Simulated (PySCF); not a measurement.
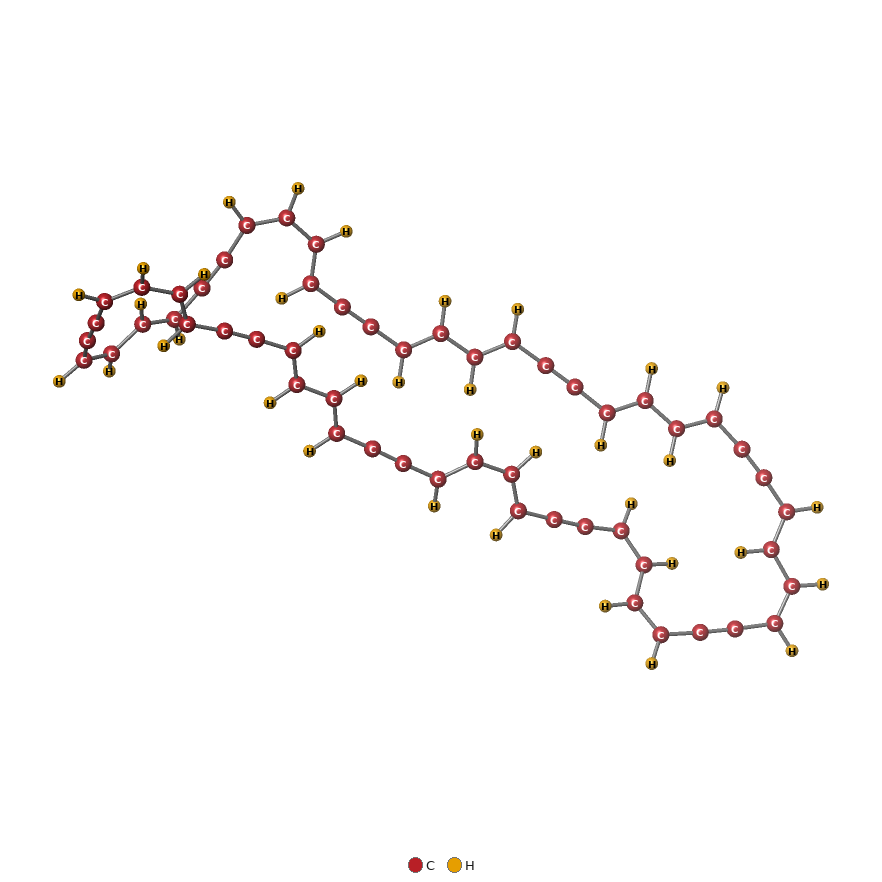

Computed geometry: GFN2-xTB optimisation. No frequency run is at hand to confirm it as a minimum. Level of theory: BHandHLYP/6-31G* in tetrahydrofuran (IEF-PCM) (PySCF 2.14.0). Excitations: vertical, Tamm–Dancoff approximation.

What does the calculation give?

The species is C₅₄H₃₆.
- dipole moment: 1.89 D
- HOMO energy (Kohn–Sham orbital): −5.51 eV
- LUMO energy (Kohn–Sham orbital): −1.91 eV
- HOMO–LUMO gap: 3.60 eV
- lowest vertical singlet excitation: 2.09 eV
- its oscillator strength: 0.091
- brightest of the 6 lowest singlets: 2.56 eV
- its oscillator strength: 6.54

Timing: the PySCF run behind this (90 atoms in its input) needed 5.1 min of wall time on 4 threads of Arm Neoverse V1, with a peak memory of 3.3 GiB. The host was shared with other jobs.
